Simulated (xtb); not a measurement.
## C₄H₉As: energy and gradient calculation

C₄H₉As, multiplicity 3, computed with GFN2-xTB (xtb 6.7.1).

The geometry is that of the parent species in another charge or spin state. The geometry comes from this level: GFN2-xTB.

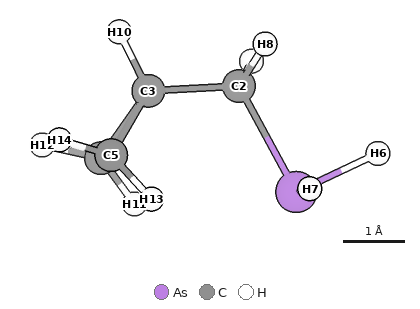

Fig. 1: The structure (ball-and-stick view, seen at a tilt; atoms are numbered from 1 in the order of the input).

### Input (struc.xyz)
```
14

As    -1.63274     1.26245    -0.20848
C     -0.20662     0.59032     1.00743
C      0.67484    -0.48216     0.41357
C      0.07730    -1.57334    -0.41841
C      0.94384    -0.53181    -1.05778
H     -2.12308     2.25934     0.80124
H     -0.79262     2.34501    -0.82904
H      0.40788     1.43107     1.34511
H     -0.70920     0.18267     1.89358
H      1.49681    -0.76946     1.06360
H     -0.98876    -1.53193    -0.61016
H      0.46367    -2.57649    -0.31826
H      0.46060     0.21043    -1.68380
H      1.92809    -0.81609    -1.39859
```

Launched with:
```bash
xtb --grad --chrg 0 -u 2 -- struc.xyz > out.txt 2> xtb.err
```

### Log
```
* xtb version 6.7.1
   ID    Z sym.   atoms
    1   33 As     1
    2    6 C      2-5
    3    1 H      6-14

           -------------------------------------------------
          |                Calculation Setup                |
           -------------------------------------------------

          program call               : xtb --grad --chrg 0 -u 2 -- struc.xyz
          coordinate file            : struc.xyz
          omp threads                :                     1

           -------------------------------------------------
          |                 G F N 2 - x T B                 |
           -------------------------------------------------

      * Hamiltonian:
        H0-scaling (s, p, d)           1.850000    2.230000    2.230000
        zeta-weighting                 0.500000
      * Dispersion:
        s8                             2.700000
        a1                             0.520000
        a2                             5.000000
        s9                             5.000000
      * Repulsion:
        kExp                           1.500000    1.000000
        rExp                           1.000000
      * Coulomb:
        alpha                          2.000000
        third order                    shell-resolved
        anisotropic                    true
        a3                             3.000000
        a5                             4.000000
        cn-shift                       1.200000
        cn-exp                         4.000000
        max-rad                        5.000000

          ...................................................
          :                      SETUP                      :
          :.................................................:
          :  # basis functions                  35          :
          :  # atomic orbitals                  34          :
          :  # shells                           20          :
          :  # electrons                        30          :
          :  max. iterations                   250          :
          :  Hamiltonian                  GFN2-xTB          :
          :  restarted?                      false          :
          :  GBSA solvation                  false          :
          :  PC potential                    false          :
          :  electronic temp.          300.0000000     K    :
          :  accuracy                    1.0000000          :
          :  -> integral cutoff          0.2500000E+02      :
          :  -> integral neglect         0.1000000E-07      :
          :  -> SCF convergence          0.1000000E-05 Eh   :
          :  -> wf. convergence          0.1000000E-03 e    :
          :  Broyden damping             0.4000000          :
          :  net charge                          0          :
          :  unpaired electrons                  2          :
          ...................................................

 iter      E             dE          RMSdq      gap      omega  full diag
   1    -15.1755192 -0.151755E+02  0.743E+00    0.66       0.0  T
   2    -14.8788527  0.296666E+00  0.607E+00    0.42       1.0  T
   3    -15.3883216 -0.509469E+00  0.538E+00    0.25       1.0  T
   4    -15.3156132  0.727084E-01  0.360E+00    0.18       1.0  T
   5    -15.4460069 -0.130394E+00  0.403E+00    0.02       1.0  T
   6    -15.4437539  0.225301E-02  0.340E+00    0.02       1.0  T
   7    -15.4437236  0.303302E-04  0.333E+00    0.02       1.0  T
   8    -15.4443132 -0.589570E-03  0.205E+00    0.01       1.0  T
   9    -15.4465097 -0.219652E-02  0.154E+00    0.01       1.0  T
  10    -15.4491920 -0.268234E-02  0.780E-01    0.04       1.0  T
  11    -15.4487471  0.444957E-03  0.112E+00    0.05       1.0  T
  12    -15.4498435 -0.109640E-02  0.462E-01    0.04       1.0  T
  13    -15.4501209 -0.277444E-03  0.414E-01    0.04       1.0  T
  14    -15.4506573 -0.536351E-03  0.205E-01    0.05       1.0  T
  15    -15.4508521 -0.194865E-03  0.532E-02    0.05       1.0  T
  16    -15.4508495  0.262057E-05  0.379E-02    0.05       1.0  T
  17    -15.4508536 -0.408322E-05  0.177E-02    0.05       1.5  T
  18    -15.4508540 -0.406429E-06  0.868E-03    0.05       3.1  T
  19    -15.4508542 -0.204805E-06  0.322E-03    0.05       8.3  T
  20    -15.4508542 -0.300250E-07  0.187E-03    0.05      14.3  T
  21    -15.4508542 -0.251637E-08  0.798E-04    0.05      33.5  T
  22    -15.4508542 -0.122492E-09  0.163E-04    0.05     164.4  T

   *** convergence criteria satisfied after 22 iterations ***

         #    Occupation            Energy/Eh            Energy/eV
      -------------------------------------------------------------
         1        2.0000           -0.6550429             -17.8246
       ...           ...                  ...                  ...
        10        2.0000           -0.4552516             -12.3880
        11        2.0000           -0.4389488             -11.9444
        12        2.0000           -0.4316960             -11.7470
        13        2.0000           -0.4274234             -11.6308
        14        2.0000           -0.4164208             -11.3314
        15        1.0000           -0.3959069             -10.7732
        16        0.7208           -0.1628363              -4.4310 (HOMO)
        17        0.2792           -0.1610342              -4.3820 (LUMO)
        18                         -0.0647335              -1.7615
        19                         -0.0228148              -0.6208
        20                          0.0544985               1.4830
        21                          0.0658155               1.7909
       ...                                ...                  ...
        34                          0.9391789              25.5564
      -------------------------------------------------------------
                  HL-Gap            0.0018021 Eh            0.0490 eV
             Fermi-level           -0.2840495 Eh           -7.7294 eV

 transition dipole moment (au) for excitation:          15          16
     X       Y       Z
   0.5215   0.1616  -0.7919  total (au/Debye):    0.962   2.445
 dE (eV)             :    6.342
 oscillator strength :  0.20329E+00

 SCC (total)                   0 d,  0 h,  0 min,  0.010 sec
 SCC setup                      ...        0 min,  0.000 sec (  0.689%)
 Dispersion                     ...        0 min,  0.000 sec (  0.502%)
 classical contributions        ...        0 min,  0.000 sec (  0.187%)
 integral evaluation            ...        0 min,  0.001 sec ( 10.495%)
 iterations                     ...        0 min,  0.005 sec ( 56.043%)
 molecular gradient             ...        0 min,  0.002 sec ( 21.075%)
 printout                       ...        0 min,  0.001 sec ( 10.925%)

         :::::::::::::::::::::::::::::::::::::::::::::::::::::
         ::                     SUMMARY                     ::
         :::::::::::::::::::::::::::::::::::::::::::::::::::::
         :: total energy             -15.249139325561 Eh    ::
         :: gradient norm              0.090167149415 Eh/a0 ::
         :: HOMO-LUMO gap              0.049037730078 eV    ::
         ::.................................................::
         :: SCC energy               -15.450841202953 Eh    ::
         :: -> isotropic ES            0.007408933159 Eh    ::
         :: -> anisotropic ES          0.001406425145 Eh    ::
         :: -> anisotropic XC          0.008716912763 Eh    ::
         :: -> dispersion             -0.008593032016 Eh    ::
         :: repulsion energy           0.201701877392 Eh    ::
         :: add. restraining           0.000000000000 Eh    ::
         :: total charge               0.000000000193 e     ::
         :::::::::::::::::::::::::::::::::::::::::::::::::::::

           -------------------------------------------------
          |                Property Printout                |
           -------------------------------------------------

    * Orbital Energies and Occupations

         #    Occupation            Energy/Eh            Energy/eV
      -------------------------------------------------------------
         1        2.0000           -0.6550429             -17.8246
       ...           ...                  ...                  ...
         4        2.0000           -0.5744229             -15.6308
         5        2.0000           -0.5550714             -15.1043
         6        2.0000           -0.5377126             -14.6319
         7        2.0000           -0.5070088             -13.7964
         8        2.0000           -0.5024131             -13.6714
         9        2.0000           -0.4698603             -12.7855
        10        2.0000           -0.4552516             -12.3880
        11        2.0000           -0.4389488             -11.9444
        12        2.0000           -0.4316960             -11.7470
        13        2.0000           -0.4274234             -11.6308
        14        2.0000           -0.4164208             -11.3314
        15        1.0000           -0.3959069             -10.7732
        16        0.7208           -0.1628363              -4.4310 (HOMO)
        17        0.2792           -0.1610342              -4.3820 (LUMO)
        18                         -0.0647335              -1.7615
        19                         -0.0228148              -0.6208
        20                          0.0544985               1.4830
        21                          0.0658155               1.7909
        22                          0.1093633               2.9759
        23                          0.1150284               3.1301
        24                          0.1218688               3.3162
        25                          0.1599512               4.3525
        26                          0.1750763               4.7641
        27                          0.2315471               6.3007
       ...                                ...                  ...
        34                          0.9391789              25.5564
      -------------------------------------------------------------
                  HL-Gap            0.0018021 Eh            0.0490 eV
             Fermi-level           -0.2840495 Eh           -7.7294 eV

     #   Z          covCN         q      C6AA      α(0)
     1  33 As       2.897    -0.094   216.989    26.996
     2   6 C        3.742    -0.056    21.663     6.640
     3   6 C        3.890    -0.017    20.817     6.486
     4   6 C        3.806    -0.061    21.677     6.628
     5   6 C        3.807    -0.068    21.797     6.646
     6   1 H        0.972    -0.018     3.388     2.877
     7   1 H        0.971    -0.012     3.259     2.821
     8   1 H        0.924     0.057     2.237     2.339
     9   1 H        0.924     0.041     2.437     2.441
    10   1 H        0.925     0.033     2.542     2.493
    11   1 H        0.925     0.057     2.232     2.336
    12   1 H        0.926     0.039     2.456     2.451
    13   1 H        0.925     0.061     2.185     2.312
    14   1 H        0.926     0.037     2.485     2.465

 Mol. C6AA /au·bohr⁶  :       2250.468466
 Mol. C8AA /au·bohr⁸  :      76960.962206
 Mol. α(0) /au        :         75.932211

Wiberg/Mayer (AO) data.
largest (>0.10) Wiberg bond orders for each atom

 ---------------------------------------------------------------------------
     #   Z sym  total        # sym  WBO       # sym  WBO       # sym  WBO
 ---------------------------------------------------------------------------
     1  33 As   2.886 --     2 C    0.884     6 H    0.870     7 H    0.849
     2   6 C    3.871 --     3 C    1.022     9 H    0.951     8 H    0.913
                             1 As   0.884
     3   6 C    3.947 --     2 C    1.022     5 C    0.979     4 C    0.962
                            10 H    0.949
     4   6 C    3.943 --    12 H    0.979     5 C    0.972     3 C    0.962
                            11 H    0.950
     5   6 C    3.936 --     3 C    0.979    14 H    0.979     4 C    0.972
                            13 H    0.941
     6   1 H    0.940 --     1 As   0.870
     7   1 H    0.930 --     1 As   0.849
     8   1 H    0.992 --     2 C    0.913
     9   1 H    0.997 --     2 C    0.951
    10   1 H    0.995 --     3 C    0.949
    11   1 H    0.995 --     4 C    0.950
    12   1 H    0.998 --     4 C    0.979
    13   1 H    0.995 --     5 C    0.941
    14   1 H    0.998 --     5 C    0.979
 ---------------------------------------------------------------------------

Topologies differ in total number of bonds
Writing topology from bond orders to xtbtopo.mol

molecular dipole:
                 x           y           z       tot (Debye)
 q only:        0.450      -0.421       0.066
   full:        0.755      -0.339       0.419       2.358
molecular quadrupole (traceless):
                xx          xy          yy          xz          yz          zz
 q only:       -1.120       1.783      -0.320      -0.115       0.579       1.440
  q+dip:       -2.139       1.689       0.840      -0.832       1.461       1.299
   full:       -1.643       1.293       0.448       0.647       1.282       1.195

           -------------------------------------------------
          | TOTAL ENERGY              -15.249139325561 Eh   |
          | GRADIENT NORM               0.090167149415 Eh/α |
          | HOMO-LUMO GAP               0.049037730078 eV   |
           -------------------------------------------------

------------------------------------------------------------------------
------------------------------------------------------------------------
 total:
 *  cpu-time:     0 d,  0 h,  0 min,  0.017 sec
 * ratio c/w:     1.000 speedup
 SCF:
 *  cpu-time:     0 d,  0 h,  0 min,  0.010 sec
 * ratio c/w:     1.000 speedup
```

### Standard error
```
normal termination of xtb
```

### Key numbers

```csv
quantity,value
outcome,converged
electrons treated,30
total energy,−15.249139 hartree
dispersion energy,−0.008593 hartree
basis functions,35
largest force,3.104 eV/Å
dipole moment,2.36 D
hardware,"1 thread of Intel Xeon @ 2.90GHz (Ice Lake), 64 GiB of memory available, shared host"
peak memory,0.071 GiB
```
